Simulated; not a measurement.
**C₄H₈OSi: density, localisation and related maps**

The calculation's input:

```
crystal:
  periodic: [false, false, false]
  atoms:
    - symbol: C
      position_ang: [-1.646292, 2.289948, -0.234619]
    - symbol: C
      position_ang: [-1.109401, 1.173733, 0.277017]
    - symbol: C
      position_ang: [0.204366, 0.642049, -0.103623]
    - symbol: C
      position_ang: [0.713788, -0.495371, 0.440838]
    - symbol: O
      position_ang: [0.832880, 1.396460, -1.035216]
    - symbol: Si
      position_ang: [2.354832, -1.262643, 0.042746]
    - symbol: H
      position_ang: [-1.112618, 2.876961, -0.985071]
    - symbol: H
      position_ang: [-2.630062, 2.640912, 0.085536]
    - symbol: H
      position_ang: [-1.648385, 0.590104, 1.028201]
    - symbol: H
      position_ang: [1.692014, 1.001306, -1.247194]
    - symbol: H
      position_ang: [0.077183, -0.987888, 1.182254]
    - symbol: H
      position_ang: [3.045509, -0.414157, -0.986217]
    - symbol: H
      position_ang: [3.250852, -1.343671, 1.234153]
    - symbol: H
      position_ang: [2.220179, -2.636854, -0.525087]
basis:
  gaussian:
    orbitals: def2-SVPD
hamiltonian:
  xc: pbe0
output: {forces: true, orbitals: {seedname: orbitals}}
```

Command:

```sh
dft run input.yaml --threads 2 --pin off --max-ram 5220MiB --events-out events.jsonl --progress --plain --runs-dir runs
```

Geometry: B3LYP-D3(BJ)/def2-SVP.

These are results of isolated molecule in a Gaussian basis; Kohn-Sham density functional theory, functional PBE0, not measurements.

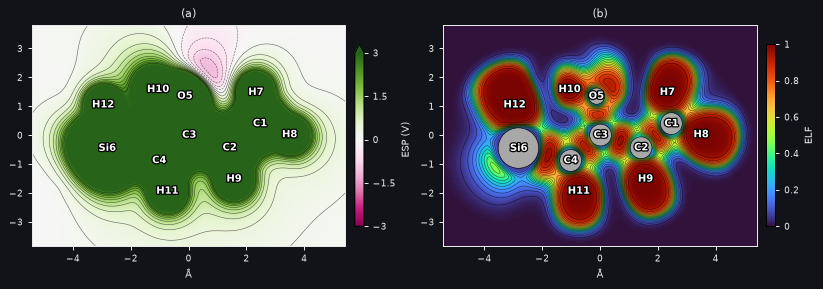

Figure 1. (a) molecular electrostatic potential; (b) ELF on the plane of atoms C3, C4 and Si6. Grey discs cover the atomic cores in the ELF map.

> Interpret the plot.

The plane passes through C, O, Si and H nuclei.
C–C (1.34 Å): the ELF peaks at about 0.90 between the atoms: a short, multiple covalent bond.
C–O (1.35 Å): the ELF peaks at about 0.90 between the atoms: a polar covalent bond.
C–Si (1.85 Å): the ELF peaks at about 0.95 between the atoms (localised, covalent bonding).
O–H (0.97 Å): the ELF climbs to about 1 towards the hydrogen, as it does in any bond to H: an ordinary covalent bond to hydrogen.
C–C (1.47 Å): the ELF peaks at about 0.95 between the atoms (a shared electron pair).
The ELF also peaks beside O5, away from the bonds: lone-pair regions.
In this plane, outside the dense part of the molecule, the potential is most negative (−1.1 V) near O5.

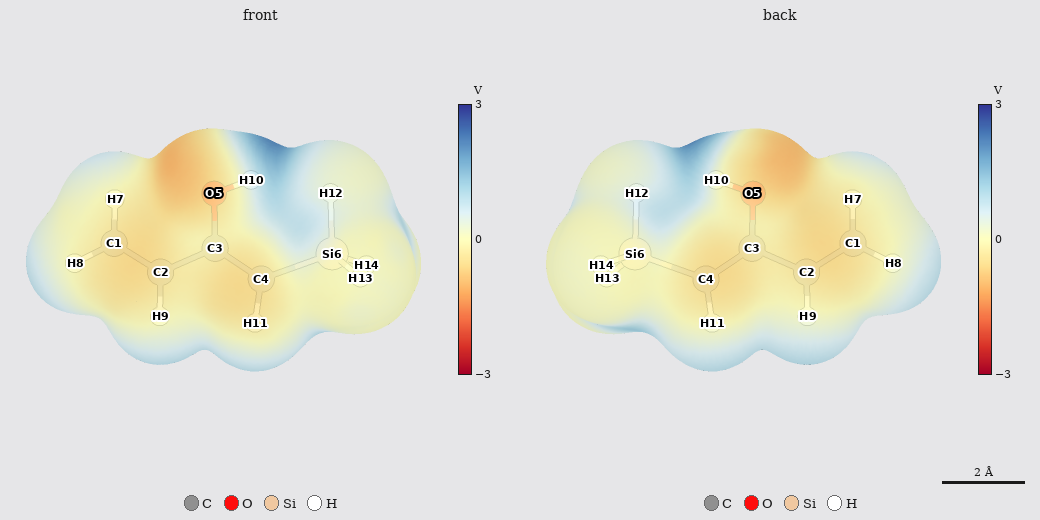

Figure 2. The molecular electrostatic potential painted on the density surface at 0.002 e/bohr³, seen from the front and from behind; red is negative and blue positive.

> Describe the electrostatic potential map.

The most negative region (about −1.0 V) lies over O5, the most positive (about +2.0 V) over H10.

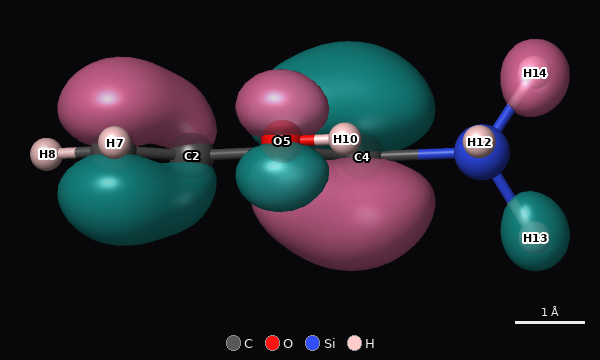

Figure 3. One frontier orbital at ±0.1 Å⁻³ᐟ² (teal and pink are the two phases), seen from one side.

> Which orbital is it: HOMO or LUMO?

The HOMO, at −6.70 eV. It lies mainly on C4 (about 35 %), C3 (about 15 %), C1 (about 15 %), O5 (about 10 %) and C2 (about 10 %).

The run behind this (14 atoms in its input) took 5.7 s (wall time) on 2 threads of Intel Xeon 6975P-C (Granite Rapids). The host was shared, and the program was a development build.
